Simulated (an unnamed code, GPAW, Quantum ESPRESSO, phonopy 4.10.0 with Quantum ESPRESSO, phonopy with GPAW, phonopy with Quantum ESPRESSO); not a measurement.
## RbSbSe3 (Pm-3m): frozen phonons in the unit cell

Aim: the zone-centre modes of RbSbSe3 (Pm-3m) from the forces on displaced atoms, in more than one program.

Calculated with Quantum ESPRESSO 7.5; DFT PBE, scalar-relativistic, plane waves, PseudoDojo norm-conserving pseudopotentials (first level).

The structure was built from a prototype and need not be the compound's stable phase.

## (1) Set-up

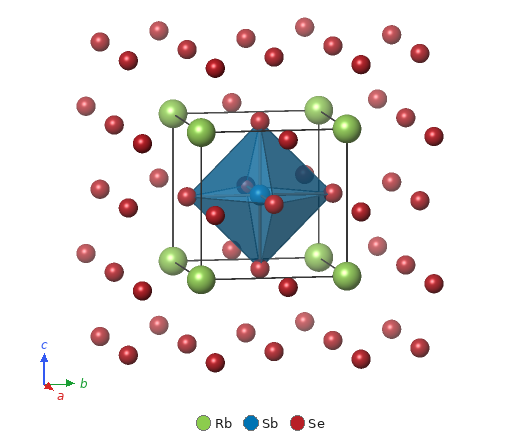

The starting structure, seen slightly off an axis (rubidium green, antimony blue, selenium red). Some periodic images of atoms are drawn too.

As a file:

```cif
data_structure
_symmetry_space_group_name_H-M 'Pm-3m'
_symmetry_Int_Tables_number 221
_cell_length_a 5.3156
_cell_length_b 5.3156
_cell_length_c 5.3156
_cell_angle_alpha 90.000
_cell_angle_beta 90.000
_cell_angle_gamma 90.000
_cell_volume 150.20
loop_
_atom_site_label
_atom_site_type_symbol
_atom_site_symmetry_multiplicity
_atom_site_Wyckoff_symbol
_atom_site_fract_x
_atom_site_fract_y
_atom_site_fract_z
_atom_site_occupancy
Rb1 Rb 1 a 0.00000 0.00000 0.00000 1
Sb1 Sb 1 b 0.50000 0.50000 0.50000 1
Se1 Se 3 c 0.50000 0.50000 0.00000 1
```

## (2) A probe with smearing

A cheap run with smearing and empty bands tells whether the crystal has a gap, which sets the smearing width and the k meshes later on.

This step: DFT PBE, scalar-relativistic, plane waves, PAW; PAW set soft_1 (unnamed code).

input.yaml

```yaml
crystal:
  lattice:
    - [5.3156, 0.0, 0.0]
    - [0.0, 5.3156, 0.0]
    - [0.0, 0.0, 5.3156]
  atoms:
    - { symbol: Rb, position: [0.0, 0.0, 0.0] }
    - { symbol: Sb, position: [0.5, 0.5, 0.5] }
    - { symbol: Se, position: [0.5, 0.5, 0.0] }
    - { symbol: Se, position: [0.5, 0.0, 0.5] }
    - { symbol: Se, position: [0.0, 0.5, 0.5] }
kpoints:
  mp_grid: { grid: [4, 4, 4] }
hamiltonian:
  xc: pbe
  pseudopotentials: { kind: paw, paw: { folder: soft_1 } }
scf:
  occupations: { method: gaussian, width: 0.1 }
output:
  forces: true
  stress: true
  eigenvalues: true
```

The run is started by

```bash
$ dft run input.yaml --threads 4 --pin off --max-ram 9216MiB --backend cpu --events-out ev --progress --plain --runs-dir out
```

Numbers of over 12 decimals in the logs are rounded to 6 here.

Log:

```text
Engine: dft, aarch64-unknown-linux-gnu
Pseudopotentials: kind: paw
Pseudopotential: Rb, paw, valence charge 9, recommended cutoff 420 eV (normal), soft_1/Rb.paw
Pseudopotential: Sb, paw, valence charge 15, recommended cutoff 420 eV (normal), soft_1/Sb.paw
Pseudopotential: Se, paw, valence charge 16, recommended cutoff 420 eV (normal), soft_1/Se.paw
Functional definition: PBE
  parameter kappa = 0.804
  parameter beta = 0.066725
  exchange = pbe_x(kappa = kappa, mu = beta*pi^2/3)
  correlation = pbe_c(beta = beta)
Crystal: 5 atoms, lattice volume = 150.195 Å³
Basis set: ecut = 420 eV, 2945 PW (Γ), exchange–correlation on 72×72×72 points (8 copies of the dense FFT grid, shifted against one another)
Bands: 44, of which v1, the nominal top of the filled ones, is band 36 counted from 1 (35 counted from 0)
Symmetry: 48 space group operations
Space group: Pm-3m (ITA 221), of the structure as read, at distance tolerance 5.3e-5 Å
[...]
--- Forces (eV/Å), atoms counted from 1 ---
  atom   1  Rb    -0.00000000     0.00000000     0.00000000
  atom   2  Sb     0.00000000    -0.00000000    -0.00000000
  atom   3  Se    -0.00000000    -0.00000000    -0.00000000
  atom   4  Se     0.00000000    -0.00000000     0.00000000
  atom   5  Se     0.00000000     0.00000000     0.00000000
  max |Σ_I F_I| component: 4.97e-29 eV/Å
--- Stress (GPa, compression-positive) ---
        2.418778      -0.000000       0.000000
        0.000000       2.418778      -0.000000
        0.000000       0.000000       2.418778
  P = ⅓ Tr σ = 2.4188 GPa (24.188 kbar)
--- Band table (eV; the first three rows and the last of 10) ---
  k-point 0: bands = [... 32 lower, 5.5447, 5.5447, 5.7149, 5.7149, 5.7149, 10.1462, 11.0939, 11.0939, ... 3 higher]
  k-point 1: bands = [... 32 lower, 5.2660, 5.3297, 5.4987, 5.6017, 5.6017, 10.9171, 11.1423, 11.3560, ... 3 higher]
  k-point 2: bands = [... 32 lower, 4.9772, 5.1407, 5.5366, 5.5366, 6.3639, 8.0363, 11.8415, 12.1465, ... 3 higher]
  k-point 9: bands = [... 32 lower, 4.9425, 6.6768, 6.6768, 6.6768, 6.8782, 6.8782, 6.8782, 9.0185, ... 3 higher]
[key lines of the parts left out:]
SCF converged after 8 iterations
Free energy (F): -26160.530549 eV
Fermi energy:    6.113083 eV
```

Wall time 1.4 s (4 threads of Arm Neoverse V2, shared host); peak memory 0.48 GiB.

Worked out from the results:

| Property | Result |
| --- | --- |
| pressure | 2.419 GPa |
| volume per atom | 30.04 Å³ |
| gap on the k-mesh | 0 eV |

No gap opens on this mesh, so smearing is kept; the start stands at 2.4 GPa.

## (3) The level's own cell, Quantum ESPRESSO PBE

A level has its own equilibrium cell, which is sought here; levels that aren't relaxed below take the first one's cell. Plane waves with PseudoDojo NC potentials: the basis doesn't move with the atoms and converges with the cutoff.

This step: DFT PBE, scalar-relativistic, plane waves, PseudoDojo norm-conserving pseudopotentials (Quantum ESPRESSO 7.5).

relax.py

```python
import os
import numpy as np
from ase.io import read, write
from ase.calculators.espresso import Espresso, EspressoProfile
from ase.constraints import FixSymmetry
from ase.optimize import BFGS
from ase.filters import FrechetCellFilter

def calculator(label):
    return Espresso(profile=EspressoProfile(command='mpirun -n 4 pw.x -nk 4', pseudo_dir=os.path.abspath('pseudo')), directory=label,
                    pseudopotentials={'Rb': 'Rb.upf', 'Sb': 'Sb.upf', 'Se': 'Se.upf'}, kpts=(8, 8, 8),
                    input_data=dict(ecutwfc=90.0, ecutrho=360.0, occupations='smearing', smearing='fd', degauss=0.00735, conv_thr=1e-10,
                                    mixing_beta=0.7, electron_maxstep=200, tprnfor=True, tstress=True, disk_io='none'))

atoms = read('POSCAR')
atoms.set_constraint(FixSymmetry(atoms, symprec=1e-3))
atoms.calc = calculator('relax')
opt = BFGS(FrechetCellFilter(atoms), trajectory='relax.traj')
if not opt.run(fmax=0.002, steps=80):
    raise RuntimeError('relaxation not converged')
print('cell', atoms.cell.cellpar().round(4), 'volume per atom', round(atoms.get_volume() / len(atoms), 4))
```

POSCAR

```
Rb Sb Se
 1.0000000000000000
     5.3155999999999999    0.0000000000000000    0.0000000000000000
     0.0000000000000000    5.3155999999999999    0.0000000000000000
     0.0000000000000000    0.0000000000000000    5.3155999999999999
 Rb  Sb  Se 
   1   1   3
Direct
  0.0000000000000000  0.0000000000000000  0.0000000000000000
  0.5000000000000000  0.5000000000000000  0.5000000000000000
  0.5000000000000000  0.5000000000000000  0.0000000000000000
  0.5000000000000000  0.0000000000000000  0.5000000000000000
  0.0000000000000000  0.5000000000000000  0.5000000000000000
```

The run is started by

```bash
$ python relax.py
```

Log:

```text
[clock times left out]
Step          Energy          fmax
BFGS:    0   -13108.166383        0.616234
BFGS:    1   -13108.182103        0.572584
BFGS:    2   -13108.288240        0.055242
BFGS:    3   -13108.289401        0.005868
BFGS:    4   -13108.289418        0.000060
cell [ 5.4644  5.4644  5.4644 90.     90.     90.    ] volume per atom 32.6337
```

Relaxation path:

```csv
step,energy less that of the first step (eV),volume (Å³)
1,0.0000,150.20
2,-0.0157,150.99
3,-0.1219,161.82
4,-0.1230,163.03
5,-0.1230,163.17
```

```csv
"conventional cell, symmetrised",before,after,change
a (Å),5.316,5.464,+2.8 %
b (Å),5.316,5.464,+2.8 %
c (Å),5.316,5.464,+2.8 %
volume (Å³/atom),30.04,32.63,+8.6 %
```

The relaxed structure:

```xyz
5
Lattice="5.4644 0.0000 0.0000 0.0000 5.4644 0.0000 0.0000 0.0000 5.4644" Properties=species:S:1:pos:R:3 pbc="T T T"
Rb    0.0000    0.0000    0.0000
Sb    2.7322    2.7322    2.7322
Se    2.7322    2.7322    0.0000
Se    2.7322    0.0000    2.7322
Se    0.0000    2.7322    2.7322
```

Worked out from the results:

```
volume per atom : 32.63 Å³
```

The cutoff is raised for this step, since the stress converges more slowly than the forces and a low one would shrink the cell.

## (4) Displaced cells, Quantum ESPRESSO PBE (own cell)

At the zone centre all cells move alike, so single atoms of the unit cell are moved, by 0.02 Å along the few directions that symmetry leaves unlike.

forces.py

```python
import os
import numpy as np
from ase.io import read, write
from ase.calculators.espresso import Espresso, EspressoProfile
from glob import glob

def calculator(label):
    return Espresso(profile=EspressoProfile(command='mpirun -n 4 pw.x -nk 4', pseudo_dir=os.path.abspath('pseudo')), directory=label,
                    pseudopotentials={'Rb': 'Rb.upf', 'Sb': 'Sb.upf', 'Se': 'Se.upf'}, kpts=(8, 8, 8),
                    input_data=dict(ecutwfc=78.0, ecutrho=312.0, occupations='smearing', smearing='fd', degauss=0.00735, conv_thr=1e-10,
                                    mixing_beta=0.7, electron_maxstep=200, tprnfor=True, tstress=False, disk_io='none'))

forces = []
for name in sorted(glob('POSCAR-*')):
    atoms = read(name, format='vasp')
    atoms.calc = calculator(name.replace('POSCAR', 'disp'))
    forces.append(atoms.get_forces())
    print(name, 'energy', round(atoms.get_potential_energy(), 6), 'eV  largest force', round(float(abs(forces[-1]).max()), 5), 'eV/A', flush=True)
np.save('forces.npy', np.array(forces))
```

POSCAR

```
Rb Sb Se
 1.0000000000000000
     5.4644396000000004    0.0000000000000000    0.0000000000000000
     0.0000000000000000    5.4644396000000004    0.0000000000000000
     0.0000000000000000    0.0000000000000000    5.4644396000000004
 Rb  Sb  Se 
   1   1   3
Direct
  0.0000000000000000  0.0000000000000000  0.0000000000000000
  0.5000000000000000  0.5000000000000000  0.5000000000000000
  0.5000000000000000  0.5000000000000000  0.0000000000000000
  0.5000000000000000  0.0000000000000000  0.5000000000000000
  0.0000000000000000  0.5000000000000000  0.5000000000000000
```

displace.py

```python
import phonopy
from phonopy.interface.calculator import read_crystal_structure, write_supercells_with_displacements

cell, info = read_crystal_structure('POSCAR', interface_mode='vasp')
ph = phonopy.Phonopy(cell, supercell_matrix=[1, 1, 1], primitive_matrix='P')
ph.generate_displacements(distance=0.02)
write_supercells_with_displacements('vasp', ph.supercell, ph.supercells_with_displacements)
ph.save('phonopy_disp.yaml')
print(len(ph.supercells_with_displacements), 'displaced supercells of', len(ph.supercell), 'atoms')
```

The run is started by

```bash
$ python displace.py
$ python forces.py
```

Log:

```text
POSCAR-001 energy -13108.276375 eV  largest force 0.01354 eV/A
POSCAR-002 energy -13108.276685 eV  largest force 0.01752 eV/A
POSCAR-003 energy -13108.276426 eV  largest force 0.01608 eV/A
```

The largest force components lie between 0.014 and 0.018 eV/Å.

## (5) From forces to phonons, Quantum ESPRESSO PBE (own cell)

Forces over shifts give the constants, symmetry fills in the rest, and the drift of the forces is removed so that the acoustic modes vanish at Γ.

phonons.py

```python
import numpy as np
import phonopy

ph = phonopy.load('phonopy_disp.yaml', produce_fc=False, is_nac=False)
f = np.load('forces.npy')
ph.forces = f - f.mean(axis=1, keepdims=True)
ph.produce_force_constants()
ph.symmetrize_force_constants()
ph.run_qpoints([[0, 0, 0]])
print('THz', np.round(ph.qpoints.frequencies[0], 3))
ph.set_irreps([0, 0, 0], degeneracy_tolerance=0.05)
ph.show_irreps()
```

The run is started by

```bash
$ python phonons.py
```

Log:

```text
THz [-2.061 -2.061 -2.061 -0.937 -0.937 -0.937 -0.     0.     0.     1.561
  1.561  1.561  2.127  2.127  2.127]

-------------------------------
  Irreducible representations
-------------------------------
q-point: [0. 0. 0.]
Point group: m-3m
Point group at q-point: m-3m

Original rotation matrices:

     1         2         3         4         5         6
 --------  --------  --------  --------  --------  --------
  1  0  0  -1  0  0   0 -1  0   0  1  0  -1  0  0   1  0  0
  0  1  0   0 -1  0   1  0  0  -1  0  0   0 -1  0   0  1  0
  0  0  1   0  0 -1   0  0  1   0  0 -1   0  0  1   0  0 -1

     7         8         9        10        11        12
 --------  --------  --------  --------  --------  --------
  0  1  0   0 -1  0   1  0  0  -1  0  0   0 -1  0   0  1  0
 -1  0  0   1  0  0   0 -1  0   0  1  0  -1  0  0   1  0  0
  0  0  1   0  0 -1   0  0 -1   0  0  1   0  0 -1   0  0  1

    13        14        15        16        17        18
 --------  --------  --------  --------  --------  --------
 -1  0  0   1  0  0   0  1  0   0 -1  0   0  0  1   0  0 -1
  0  1  0   0 -1  0   1  0  0  -1  0  0   1  0  0  -1  0  0
  0  0 -1   0  0  1   0  0 -1   0  0  1   0  1  0   0 -1  0

    19        20        21        22        23        24
 --------  --------  --------  --------  --------  --------
  0  0  1   0  0 -1   0  0  1   0  0 -1   0  0  1   0  0 -1
  0 -1  0   0  1  0  -1  0  0   1  0  0   0  1  0   0 -1  0
  1  0  0  -1  0  0   0 -1  0   0  1  0  -1  0  0   1  0  0

    25        26        27        28        29        30
 --------  --------  --------  --------  --------  --------
  0  0 -1   0  0  1   0  0 -1   0  0  1   0  0 -1   0  0  1
  1  0  0  -1  0  0   0 -1  0   0  1  0  -1  0  0   1  0  0
  0 -1  0   0  1  0  -1  0  0   1  0  0   0  1  0   0 -1  0

    31        32        33        34        35        36
 --------  --------  --------  --------  --------  --------
  0  0 -1   0  0  1   0  1  0   0 -1  0   1  0  0  -1  0  0
[...]
37        38        39        40        41        42
 --------  --------  --------  --------  --------  --------
[...]
43        44        45        46        47        48
 --------  --------  --------  --------  --------  --------
[...]
Transformation matrix:

 1.000  0.000  0.000
 0.000  1.000  0.000
 0.000  0.000  1.000

Rotation matrices after transformation matrix:

     E         i        C4        S4       C4^2       sgh
 --------  --------  --------  --------  --------  --------
[...]
C4        S4       C4^2       sgh       C2        sgd
 --------  --------  --------  --------  --------  --------
[...]
C4^2       sgh       C2        sgd       C3        S6
 --------  --------  --------  --------  --------  --------
[...]
C2        sgd       C3        S6        C4        S4
 --------  --------  --------  --------  --------  --------
[...]
C3        S6        C2        sgd       C3        S6
 --------  --------  --------  --------  --------  --------
[...]
C4        S4        C3        S6        C4        S4
 --------  --------  --------  --------  --------  --------
[...]
0  1  0   0 -1  0   0  0  1   0  0 -1   0  0  1   0  0 -1
  1  0  0  -1  0  0   1  0  0  -1  0  0   0 -1  0   0  1  0

    C3        S6        C2        sgd       C3        S6
 --------  --------  --------  --------  --------  --------
  0 -1  0   0  1  0  -1  0  0   1  0  0   0 -1  0   0  1  0
  0  0  1   0  0 -1   0  0  1   0  0 -1   0  0 -1   0  0  1
 -1  0  0   1  0  0   0  1  0   0 -1  0   1  0  0  -1  0  0

    C2        sgd       C3        S6        C4        S4
 --------  --------  --------  --------  --------  --------
 -1  0  0   1  0  0   0  1  0   0 -1  0   1  0  0  -1  0  0
  0  0 -1   0  0  1   0  0 -1   0  0  1   0  0 -1   0  0  1
  0 -1  0   0  1  0  -1  0  0   1  0  0   0  1  0   0 -1  0

Character table:

  1 (  -2.061): T1u
    ( 3,   0.0) ( 3, 180.0) ( 1,   0.0) ( 1, 180.0) ( 1, 180.0) ( 1,   0.0)
    ( 1,   0.0) ( 1, 180.0) ( 1, 180.0) ( 1,   0.0) ( 1, 180.0) ( 1,   0.0)
    ( 1, 180.0) ( 1,   0.0) ( 1, 180.0) ( 1,   0.0) ( 0,   0.0) ( 0,   0.0)
    ( 1, 180.0) ( 1,   0.0) ( 0,   0.0) ( 0,   0.0) ( 1,   0.0) ( 1, 180.0)
    ( 0,   0.0) ( 0,   0.0) ( 1, 180.0) ( 1,   0.0) ( 0,   0.0) ( 0,   0.0)
    ( 1,   0.0) ( 1, 180.0) ( 0,   0.0) ( 0,   0.0) ( 1,   0.0) ( 1, 180.0)
    ( 0,   0.0) ( 0,   0.0) ( 1, 180.0) ( 1,   0.0) ( 0,   0.0) ( 0,   0.0)
    ( 1, 180.0) ( 1,   0.0) ( 0,   0.0) ( 0,   0.0) ( 1,   0.0) ( 1, 180.0)

  4 (  -0.937): T2u
    ( 3,   0.0) ( 3, 180.0) ( 1, 180.0) ( 1,   0.0) ( 1, 180.0) ( 1,   0.0)
    ( 1, 180.0) ( 1,   0.0) ( 1, 180.0) ( 1,   0.0) ( 1,   0.0) ( 1, 180.0)
    ( 1, 180.0) ( 1,   0.0) ( 1,   0.0) ( 1, 180.0) ( 0,   0.0) ( 0,   0.0)
    ( 1,   0.0) ( 1, 180.0) ( 0,   0.0) ( 0,   0.0) ( 1, 180.0) ( 1,   0.0)
    ( 0,   0.0) ( 0,   0.0) ( 1,   0.0) ( 1, 180.0) ( 0,   0.0) ( 0,   0.0)
    ( 1, 180.0) ( 1,   0.0) ( 0,   0.0) ( 0,   0.0) ( 1, 180.0) ( 1,   0.0)
    ( 0,   0.0) ( 0,   0.0) ( 1,   0.0) ( 1, 180.0) ( 0,   0.0) ( 0,   0.0)
    ( 1,   0.0) ( 1, 180.0) ( 0,   0.0) ( 0,   0.0) ( 1, 180.0) ( 1,   0.0)

  7 (  -0.000): T1u
[...]
10 (   1.561): T1u
[...]
13 (   2.127): T1u
    ( 3,   0.0) ( 3, 180.0) ( 1,   0.0) ( 1, 180.0) ( 1, 180.0) ( 1,   0.0)
    ( 1,   0.0) ( 1, 180.0) ( 1, 180.0) ( 1,   0.0) ( 1, 180.0) ( 1,   0.0)
    ( 1, 180.0) ( 1,   0.0) ( 1, 180.0) ( 1,   0.0) ( 0,   0.0) ( 0,   0.0)
    ( 1, 180.0) ( 1,   0.0) ( 0,   0.0) ( 0,   0.0) ( 1,   0.0) ( 1, 180.0)
    ( 0,   0.0) ( 0,   0.0) ( 1, 180.0) ( 1,   0.0) ( 0,   0.0) ( 0,   0.0)
    ( 1,   0.0) ( 1, 180.0) ( 0,   0.0) ( 0,   0.0) ( 1,   0.0) ( 1, 180.0)
    ( 0,   0.0) ( 0,   0.0) ( 1, 180.0) ( 1,   0.0) ( 0,   0.0) ( 0,   0.0)
    ( 1, 180.0) ( 1,   0.0) ( 0,   0.0) ( 0,   0.0) ( 1,   0.0) ( 1, 180.0)
```

Worked out from the results:

```
highest optical zone-centre mode (no LO-TO term) : 70.96 cm⁻¹
lowest optical zone-centre mode                  : -68.75 cm⁻¹
```

No LO-TO term; unit eigenvectors of the mass-weighted matrix. Modes at Γ, with each element's share of the kinetic energy (negative means imaginary):

```csv
mode,frequency (cm⁻¹),symmetry,Rb %,Sb %,Se %
1,-68.8,T1u,1,57,43
2,-68.8,T1u,1,57,43
3,-68.8,T1u,1,57,43
4,-31.2,T2u,0,0,100
5,-31.2,T2u,0,0,100
6,-31.2,T2u,0,0,100
7,0.0,T1u,19,27,53
8,0.0,T1u,19,27,53
9,0.0,T1u,19,27,53
10,52.1,T1u,79,2,18
11,52.1,T1u,79,2,18
12,52.1,T1u,79,2,18
13,71.0,T1u,1,13,86
14,71.0,T1u,1,13,86
15,71.0,T1u,1,13,86
```

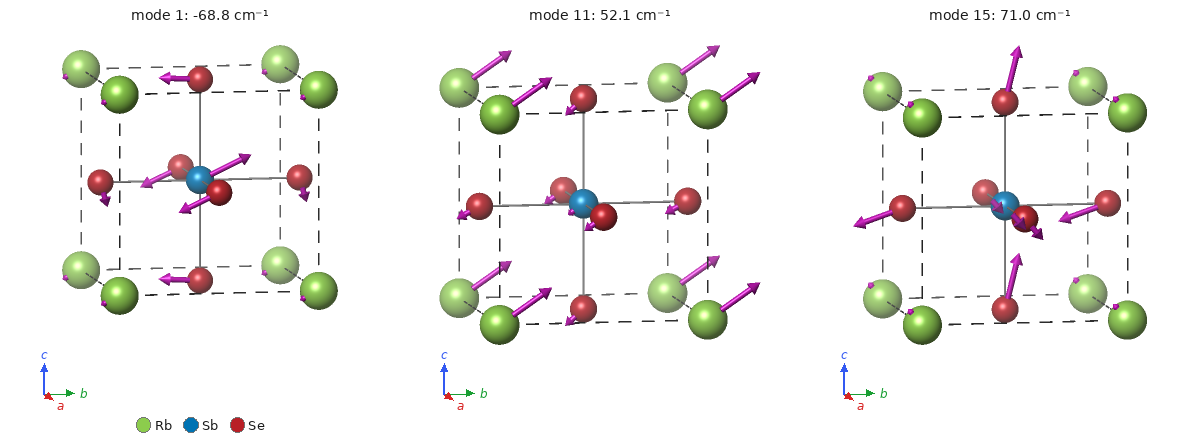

Displacement patterns of modes 1, 11 and 15 at Γ; arrows are exaggerated. Some periodic images of atoms are drawn too.

The lowest optical mode at Γ is imaginary, 69i cm⁻¹.

## (6) Forces on displaced atoms, GPAW PBE

Plane waves don't move with the atoms and converge with the cutoff; the PAW setups add fixed atomic parts.

This step: DFT PBE, scalar-relativistic, plane waves, GPAW PAW setups (GPAW 26.7.0).

forces.py

```python
import os
import numpy as np
from ase.io import read, write
from gpaw import GPAW, PW, FermiDirac
from glob import glob
from ase.parallel import parprint, world

def calculator(label):
    return GPAW(mode=PW(500), xc='PBE', kpts={'size': (8, 8, 8), 'gamma': True}, occupations=FermiDirac(0.1),
                convergence={'forces': 1e-4, 'density': 1e-7}, maxiter=200, txt=label + '.txt')

forces = []
for name in sorted(glob('POSCAR-*')):
    atoms = read(name, format='vasp')
    atoms.calc = calculator(name.replace('POSCAR', 'disp'))
    forces.append(atoms.get_forces())
    parprint(name, 'energy', round(atoms.get_potential_energy(), 6), 'eV  largest force', round(float(abs(forces[-1]).max()), 5), 'eV/A', flush=True)
if world.rank == 0:
    np.save('forces.npy', np.array(forces))
```

POSCAR is that of step 4.

displace.py is that of step 4.

The run is started by

```bash
$ python displace.py
$ mpirun -n 4 gpaw python forces.py
```

Log:

```text
POSCAR-001 energy -17.196468 eV  largest force 0.01356 eV/A
POSCAR-002 energy -17.196821 eV  largest force 0.02212 eV/A
POSCAR-003 energy -17.196557 eV  largest force 0.01155 eV/A
```

Numbers from this step:

```
net force left over, by displaced cell : 1.00e-5, 1.00e-5, 0 eV/Å
```

The largest force components lie between 0.012 and 0.022 eV/Å.

[end of part 1 of 2]

[Host names and launcher messages were left out of these logs when they were recorded.]

[Logs are printed without paths, hosts, clocks, repeated set-up lines and the standing remarks that a program may print on its own settings, such as how far it seeks lower states.]

[Hosts, paths, dates, database ids (printed as entryN), source tags and the programs' standing remarks are cut or masked in the printed files.]
